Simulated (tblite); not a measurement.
Frequency calculation of C2H6O2Zn

System: C2H6O2Zn.
Method: GFN1-xTB, R-SCC (tblite 0.8.0).

The geometry was optimised with GFN1-xTB.

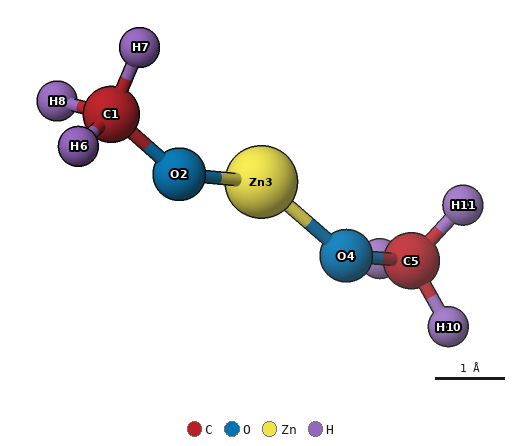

*The input geometry (ball-and-stick view, seen at a tilt; atoms are numbered from 1 in the order of the input). Sticks mark near contacts.*

Bond lengths as drawn: C–H 1.10 Å, C–O 1.40 Å and O–Zn 1.75 Å.

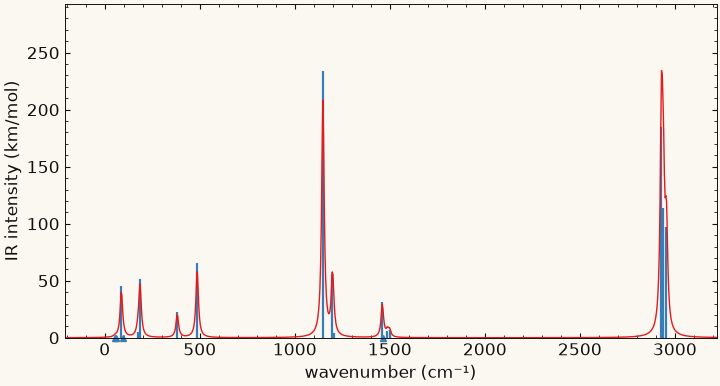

*Harmonic infrared spectrum, unscaled: sticks (degenerate modes added up, dark ones marked on the axis) with a Lorentzian envelope of 16 cm⁻¹ full width, scaled to the tallest stick.*

27 modes from 53 to 2956 cm⁻¹, none imaginary. The strongest line is at 1148 cm⁻¹ (234 km/mol).

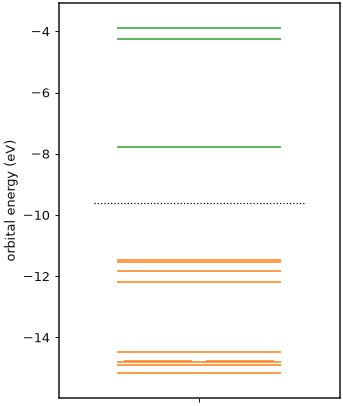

*Orbital energies near the frontier; the dotted line parts filled from empty levels, and levels within 0.02 eV of each other stand side by side.*

Highest filled −11.48 eV, lowest empty −7.77 eV, 3.71 eV apart.

These pictures come from the run below.

Input file (calc.py):
```python
import json
import numpy as np
from tblite.interface import Calculator
from tblite.interface import symbols_to_numbers
from ase.data import atomic_masses

symbols = list(map(str, np.loadtxt("input.xyz", skiprows=2, usecols=0, dtype=str, ndmin=1)))
numbers = np.array(symbols_to_numbers(symbols))
positions = np.loadtxt("input.xyz", skiprows=2, usecols=(1, 2, 3), ndmin=2) / 0.529177210903

calc = Calculator("GFN1-xTB", numbers, positions, charge=0, uhf=0)
calc.set("verbosity", 0)
calc.set("accuracy", 0.01)
sp = calc.singlepoint()
h = 0.005  # bohr
n = positions.size
H, D = np.zeros((n, n)), np.zeros((n, 3))
for a in range(n):
    g, d = [], []
    for sign in (1, -1):
        x = positions.ravel().copy()
        x[a] += sign * h
        calc.update(x.reshape(-1, 3))
        y = calc.singlepoint()
        g.append(y.get('gradient').ravel())
        d.append(y.get('dipole'))
    H[a], D[a] = (g[0] - g[1]) / (2 * h), (d[0] - d[1]) / (2 * h)
mass = np.repeat(atomic_masses[numbers], 3)
H = (H + H.T) / 2 / np.sqrt(np.outer(mass, mass))
# project out translations and rotations
com = positions - atomic_masses[numbers] @ positions / atomic_masses[numbers].sum()
T = [np.tile(v, len(numbers)) for v in np.eye(3)] + [np.cross(com, v).ravel() for v in np.eye(3)]
U, sv, _ = np.linalg.svd((np.array(T) * np.sqrt(mass)).T)
Q = U[:, (sv > 1e-3 * sv.max()).sum():]
w, V = np.linalg.eigh(Q.T @ H @ Q)
freq = np.sign(w) * np.sqrt(np.abs(w)) * 5140.487
inten = (((Q @ V).T / np.sqrt(mass)) @ D) ** 2
inten = inten.sum(axis=1) * 974.88
print(f"E = {sp.get('energy'):.8f} Eh, max gradient {np.abs(sp.get('gradient')).max():.2e} Eh/bohr")
print("mode   frequency/cm^-1   IR/(km/mol)")
for i, (v, s) in enumerate(zip(freq, inten), 1):
    print(f"{i:4d} {v:14.2f} {s:14.3f}")
zpe = freq[freq > 0].sum() / 2 / 219474.63
print(f"imaginary modes: {(freq < -10).sum()}, zero-point energy {zpe:.6f} Eh = {zpe * 27.211386:.4f} eV")
out = {k: np.asarray(sp.get(k)).tolist() for k in ("energy", "gradient", "charges", "dipole", "orbital-energies", "orbital-occupations")}
out.update(symbols=symbols, positions=(positions * 0.529177210903).tolist(), frequencies=freq.tolist(), intensities=inten.tolist(), zpe=zpe)
json.dump(out, open("results.json", "w"))
```

File input.xyz:
```
11

C     -0.698109    -0.952261     2.712515
O      0.043519    -0.395040     1.665263
Zn    -0.102167    -0.026657    -0.035197
O      0.805587     0.659925    -1.359172
C      0.670790     0.942964    -2.722583
H     -0.075252    -0.941220     3.620806
H     -1.616110    -0.382811     2.930640
H     -0.985427    -1.998229     2.517976
H      0.489335     0.039181    -3.326464
H      1.610291     1.396402    -3.075729
H     -0.142456     1.657746    -2.927855
```

Launched with:
```bash
python calc.py
```

Log:
```
E = -17.62509571 Eh, max gradient 2.59e-05 Eh/bohr
mode   frequency/cm^-1   IR/(km/mol)
   1          52.72          0.016
   2          53.31          0.378
   3          57.71          0.638
   4          87.69         45.408
   5          98.66          0.022
   6         174.20          4.953
   7         185.68         51.139
   8         381.77         22.736
   9         486.52         65.279
  10        1147.92        194.642
  11        1148.14         39.652
  12        1198.39         55.599
  13        1199.72          0.008
  14        1200.22          3.427
  15        1205.76          3.885
  16        1460.77         31.622
  17        1464.23          0.016
  18        1487.11          0.078
  19        1487.16          5.925
  20        1498.95          3.394
  21        1499.26          3.093
  22        2929.49        185.081
  23        2932.24         27.785
  24        2939.18         11.778
  25        2939.80        101.669
  26        2955.22         38.939
  27        2955.67         57.984
imaginary modes: 0, zero-point energy 0.080254 Eh = 2.1838 eV
```

Results in brief:

- outcome: converged
- total energy: −17.625096 hartree
- basis functions: 32
- largest force: 0.002 eV/Å
- HOMO: −11.48 eV
- LUMO: −7.77 eV
- zero-point energy: 0.080254 hartree
- dipole moment: 3.84 D
- wavenumbers, lowest and highest: 53 and 2956 cm⁻¹
- hardware: 1 thread of Intel Xeon @ 2.50GHz (Skylake/Cascade Lake), 189 GiB of memory available, shared host
- wall time: 1.5 s
- peak memory: 0.067 GiB
